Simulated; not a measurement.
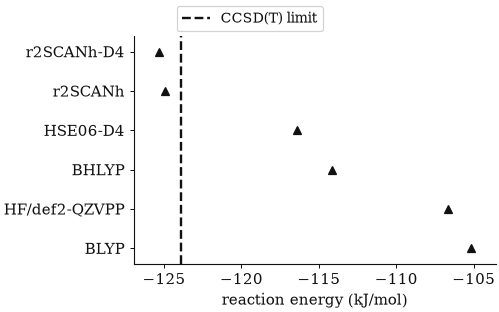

Electronic reaction energy of BSiH₃ClF (FB[SiH2]Cl) + AlH₃SO ([OH][AlH][SH]) → AlBH₃SOF ([OH][AlH][S]BF) + SiH₃Cl ([SiH3]Cl) (SMILES in brackets) at several levels (functionals in def2-TZVPP unless a basis is named), isolated molecules at PBE0-D4 triple-zeta geometries, minima by their frequencies, no zero-point or thermal terms. The line is frozen-core CCSD(T) at the basis limit (MP2 extrapolated from triple and quadruple zeta, plus CCSD(T) less MP2 in a smaller set). No dispersion term is added to r2SCANh, BHLYP and BLYP.

Which level comes closest to the line (CCSD(T) limit), and which misses most?

Closest r2SCANh (−125.0 kJ/mol), against −123.9 kJ/mol; farthest BLYP (−105.2 kJ/mol).

What range do the values span, the line included?

From −125.4 kJ/mol (r2SCANh-D4) to −105.2 kJ/mol (BLYP).

Known limits of this run: one conformer of each flexible molecule.
